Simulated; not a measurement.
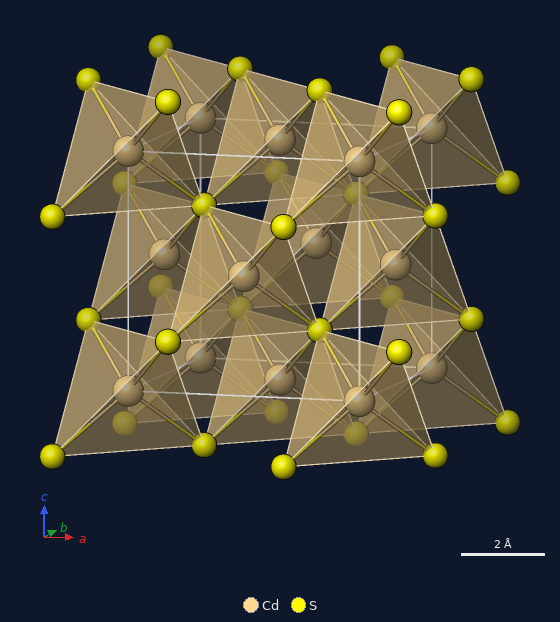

Figure 1. The structure (polyhedral view of the cell 4 times as large as that of the calculation, set on its symmetry axes, seen slightly off an axis; polyhedra are completed across the faces of the cell).

# Run report: CdS, single-point calculation

- system: CdS (F-43m, 2 atoms in the cell)
- method: DFT, b3pw, plane waves, PAW

The structure was built on a prototype by a generator. The geometry comes from this level: r2SCAN.

Input file:
```yaml
crystal:
  lattice:
    - [0.0, 2.9392148416, 2.9392148416]
    - [2.9392148416, 0.0, 2.9392148416]
    - [2.9392148416, 2.9392148416, 0.0]
  atoms:
    - { symbol: Cd, position: [0.0, 0.0, 0.0] }
    - { symbol: S, position: [0.25, 0.25, 0.25] }
kpoints:
  mp_grid: { grid: [6, 6, 6] }
hamiltonian:
  xc: b3pw
scf:
  occupations: { method: fixed }
  n_extra_bands: 4
output:
  forces: true
  stress: true
  eigenvalues: true
```

Run on 4 CPU threads, shared host.

Command:
```bash
dft run input.yaml --threads 4 --pin off --max-ram 3686MiB --backend cpu --events-out ev --progress --plain --runs-dir out
```

What the program printed:
```
Error: YAML parse error: error: line 12 column 7: hamiltonian.xc: unknown variant `b3pw`, expected one of `lda`, `lda-pw`, `pw92`, `pbe`, `pbesol`, `rpbe`, `revpbe`, `blyp`, `pbe0`, `revpbe0`, `b3lyp`, `b3lyp5`, `hse06`, `wpbeh`, `hiss`, `lc_wpbe`, `cam_b3lyp`, `hf`, `r2scan`, `r2scanh`, `r2scan0`, `r2scan50`
  --> <input>:12:7
   |
10 |   mp_grid: { grid: [6, 6, 6] }
11 | hamiltonian:
12 |   xc: b3pw
   |       ^ hamiltonian.xc: unknown variant `b3pw`, expected one of `lda`, `lda-pw`, `pw92`, `pbe`, `pbesol`, `rpbe`, `revpbe`, `blyp`, `pbe0`, `revpbe0`, `b3lyp`, `b3lyp5`, `hse06`, `wpbeh`, `hiss`, `lc_wpbe`, `cam_b3lyp`, `hf`, `r2scan`, `r2scanh`, `r2scan0`, `r2scan50`
13 | scf:
14 |   occupations: { method: fixed }
   |
```

Outcome:

- outcome: refused by the program
- space group (tolerance 0.01 Å): F-43m (216)

Some settings of this run were drawn to be unusual or wrong. The program refused the input: “YAML parse error: error: line 12 column 7: hamiltonian.xc: unknown variant `b3pw`, expected one of `lda`, `lda-pw`, `pw92`, `pbe`, `pbesol`, `rpbe`, `revpbe`, `blyp`, `pbe0`, `revpbe0`, `b3lyp`, `b3lyp5`, `hse06`, `wpbeh`, `hiss`, `lc_wpbe`, `cam_b3lyp`, `hf`, `r2scan`, `r2scanh`, `r2scan0`, `r2scan50` --> …”

The run behind this (2 atoms in its input) lasted 0.05 s of wall time on 4 threads (processor not recorded). The program was a development build.
